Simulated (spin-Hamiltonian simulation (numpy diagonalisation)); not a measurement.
# Two EPR spectra of Cr⁵⁺

Both are simulated powder spectra of Cr⁵⁺ at 9.6 GHz, from spin Hamiltonians that differ in one respect. One sample has natural isotopes, the other (second curve) is enriched in ⁵³Cr, whose nuclear spin is 3/2.

For spectrum 1: spin S = 1/2; g = 1.9592, 1.9741 and 1.9593 along x, y and z; A⊥(⁵³Cr) = 50.0 MHz and A∥(⁵³Cr) = 99.5 MHz for the 9.5 % of Cr atoms that are ⁵³Cr.

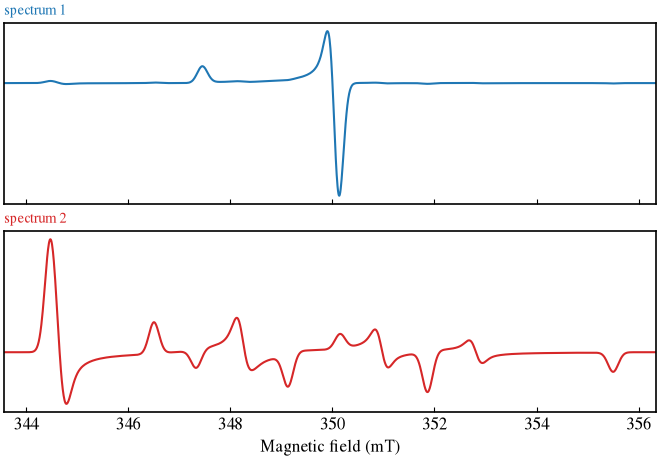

In the enriched sample the intensity moves into the four hyperfine components. Neighbouring atoms are taken to have no nuclear spin in either spectrum.
